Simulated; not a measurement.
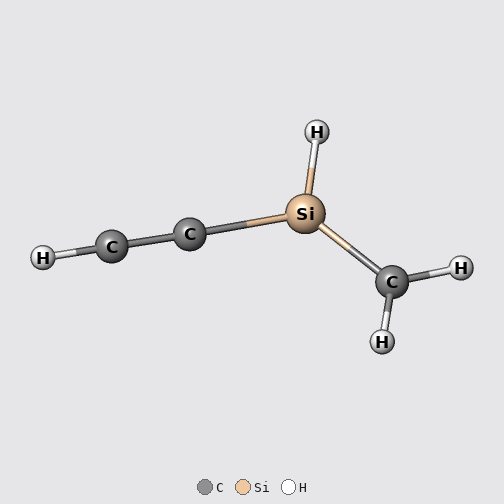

The picture shows the input geometry.

Input:

```yaml
crystal:
  periodic: [false, false, false]
  atoms:
    - {symbol: C, position_ang: [1.512376, 2.174561, -0.713012]}
    - {symbol: C, position_ang: [0.799793, 1.183786, -0.131021]}
    - {symbol: Si, position_ang: [-0.253799, -0.274218, 0.779904]}
    - {symbol: C, position_ang: [-1.106455, -1.685373, -0.165930]}
    - {symbol: H, position_ang: [2.140392, 3.046702, -1.233551]}
    - {symbol: H, position_ang: [-0.300003, -0.117926, 2.422870]}
    - {symbol: H, position_ang: [-1.059208, -1.780415, -1.374435]}
    - {symbol: H, position_ang: [-1.733096, -2.547116, 0.415175]}
basis:
  gaussian: {orbitals: def2-SVP}
hamiltonian: {xc: pbe, dispersion: d4}
relax: {f_tol: 0.03, max_steps: 250}
```

It was started with:

```sh
dft run in.yaml --threads 2 --pin off --events-out ev --progress --plain --max-ram 4352MiB
```

What the program printed (its end):

```
mean field -11037.28751800 eV, -405.6128349444 hartree, gradient 2.5e-5 eV, S^2 0.000000; 1 other end points of the search recorded, 0 dependent functions left out
the calculation of the forces begins
reference -11037.28755064 eV, -405.6128361440 hartree; 18, 18 occupied and 62, 62 virtual orbitals, 902 factors
Total energy: -11037.44513854 eV, -405.6186273925 hartree
Atom 0 at     1.371038     1.971726    -0.643555 Å, force    -0.000800    -0.001940    -0.005360 eV/Å
Atom 1 at     0.721297     1.067523    -0.118692 Å, force    -0.001178    -0.001507     0.002132 eV/Å
Atom 2 at    -0.226056    -0.243688     0.698708 Å, force     0.003270     0.005058     0.000951 eV/Å
Atom 3 at    -1.001174    -1.525006    -0.150018 Å, force    -0.017053    -0.026402    -0.006458 eV/Å
Atom 4 at     1.941186     2.764073    -1.112039 Å, force    -0.002958    -0.004094     0.002512 eV/Å
Atom 5 at    -0.274456    -0.112313     2.184285 Å, force     0.000232    -0.000081    -0.003102 eV/Å
Atom 6 at    -0.964349    -1.620236    -1.246075 Å, force     0.013255     0.020626     0.005389 eV/Å
Atom 7 at    -1.567486    -2.302078     0.387386 Å, force     0.005231     0.008340     0.003936 eV/Å
Dipole moment:     0.109062     0.163849    -0.000284 e Å
```

Time and hardware: the run behind this (8 atoms in its input) took 4.8 s of wall time on 2 threads of Arm Neoverse V2. The host was shared, and the program was a development build.
